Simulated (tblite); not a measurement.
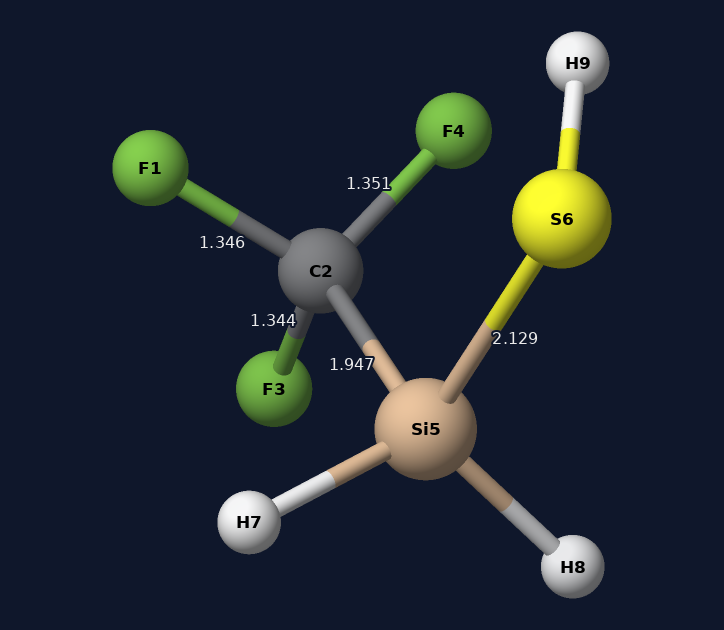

Bond lengths are marked in Å; every bond is drawn as one stick. Computed geometry: GFN2-xTB optimisation. A GFN2-xTB frequency run at this geometry shows a minimum.

### Which of the marked bonds are single, double, triple or aromatic?

F1–C2 single; C2–F3 single; C2–F4 single; C2–Si5 single; Si5–S6 single.

### Write the SMILES.

FC(F)(F)[SiH2]S

Cost: the GFN2-xTB harmonic vibrations run behind this (9 atoms in its input) took 0.36 s on one thread of Arm Neoverse N1, with a peak memory of 0.18 GiB. The host was shared with other jobs.
